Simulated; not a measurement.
Consider CH₆Al₂BF.

The calculation's input:

```
crystal:
  periodic: [false, false, false]
  atoms:
    - {symbol: C, position_ang: [0.858321, 0.197208, -0.941627]}
    - {symbol: Al, position_ang: [-0.362243, 0.592820, 0.575693]}
    - {symbol: Al, position_ang: [0.553403, 2.171788, -1.314644]}
    - {symbol: B, position_ang: [-0.271570, -0.717803, -1.229790]}
    - {symbol: F, position_ang: [1.729240, 3.169163, -0.619052]}
    - {symbol: H, position_ang: [-0.378253, -1.802765, -1.748734]}
    - {symbol: H, position_ang: [-1.399505, -0.354897, -0.695561]}
    - {symbol: H, position_ang: [1.894467, -0.127007, -1.133453]}
    - {symbol: H, position_ang: [-0.839643, 2.086371, -0.001687]}
    - {symbol: H, position_ang: [-0.687544, 0.219858, 2.072274]}
    - {symbol: H, position_ang: [-0.191754, 2.714817, -2.596995]}
basis:
  gaussian:
    orbitals: def2-TZVPD
hamiltonian:
  xc: pbe0
output: {forces: true, orbitals: {seedname: orbitals}}
```

Launched as:

```sh
dft run input.yaml --threads 2 --pin off --max-ram 4350MiB --events-out events.jsonl --progress --plain --runs-dir runs
```

Geometry: BLYP-D3(BJ)/def2-SVP.

Level of theory: isolated molecule in a Gaussian basis; Kohn-Sham density functional theory, functional PBE0.

> What will maps of the electron density and electron localisation function show?

Al–B (2.23 Å): ρ is about 0.39 e/Å³ halfway; the ELF peaks at about 0.55 in the valence shell of B, 0.8 Å from its nucleus, and is about 0.45 at the midpoint.
Al–Al (2.63 Å): ρ is about 0.28 e/Å³ halfway; the ELF is about 0.45 at the midpoint.

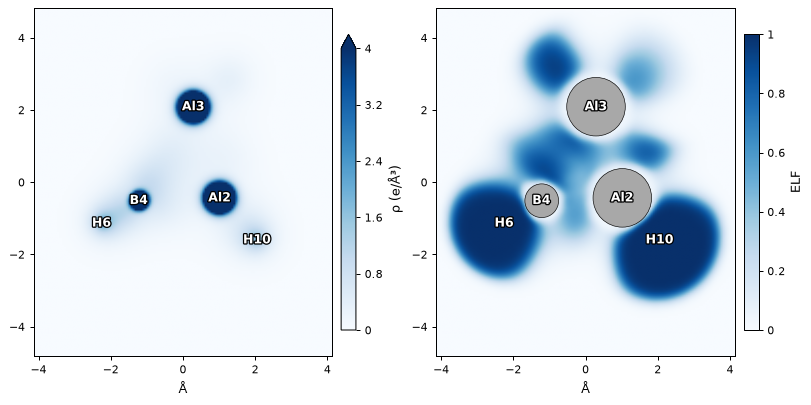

Computed electron density and electron localisation function on the plane of atoms Al3, Al2 and B4, in this order. Grey discs cover the atomic cores in the ELF map. 

Time and hardware: the run behind this (11 atoms in its input) took 9 s of wall time on 2 threads of Arm Neoverse V2. The host was shared, so the time is rough. The program was a development build.
